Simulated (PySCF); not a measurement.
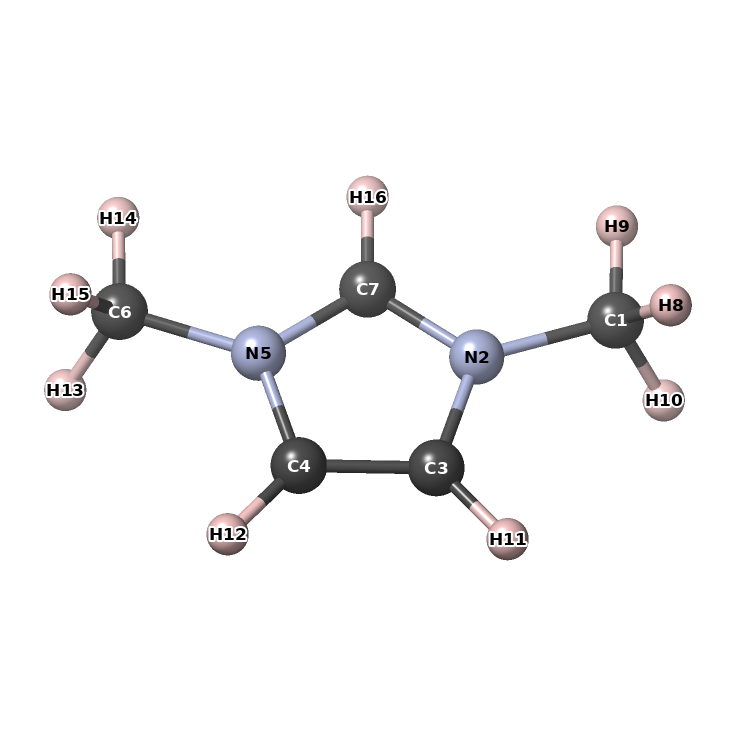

Charge +1, singlet. The computed structure is the end point of a PBE0-D3(BJ)/def2-SVP optimisation. No frequency run is at hand to confirm it as a minimum. Method: TDDFT B3LYP/def2-SVPD, vertical, gas phase, core orbitals frozen in the response (PySCF 2.14.0), and the same with a continuum solvent (IEF-PCM, Bondi radii x 1.2, gas-phase geometry).

How do HOMO–LUMO gap (eV), lowest singlet (eV) change in dichloromethane (ε = 8.9), acetonitrile (ε = 35.7)?

```tsv
medium	HOMO–LUMO gap (eV)	lowest singlet (eV)
gas phase	6.74	6.28
dichloromethane	6.78	6.25
acetonitrile	6.79	6.27
```

Timing: 3 timed runs behind this (TDDFT B3LYP/def2-SVPD; inputs of 16 atoms) needed 67 to 93 s of wall time each, on one thread (processor not recorded).
